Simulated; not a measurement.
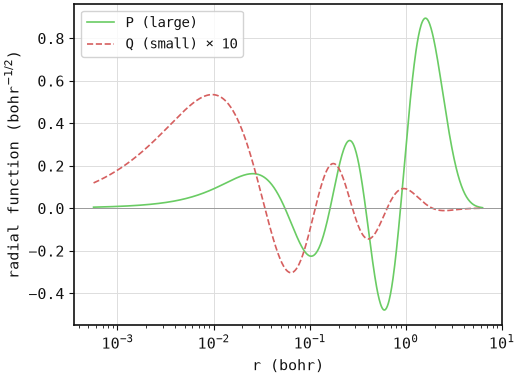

The actinium ion Ac³⁺ in the configuration [Rn]. Method: Dirac Kohn-Sham, BLYP, spin-unpolarised, spherical densities, finite nucleus; computed with the in-house radial solver.

```
Z 89
configuration [Rn]
relativity Dirac
functional b88,lyp
spin unpolarised
j_filling average
nucleus finite rms 5.6697 fm
c 137.035999084
```

The plot shows the large and small radial components of the 6p1/2 spinor.

### What does the plot show?

The spinor has κ = 1: the large component has l = 1 and 4 radial nodes (r = 0.0553, 0.163, 0.382 and 0.882 bohr), the small one has l = 0. The small component carries 0.020 % of the norm; ⟨r⟩ = 1.78 bohr and the eigenvalue is −46.2 eV.

Cost: the run behind this took 0.15 s of wall time on one thread (processor not recorded).
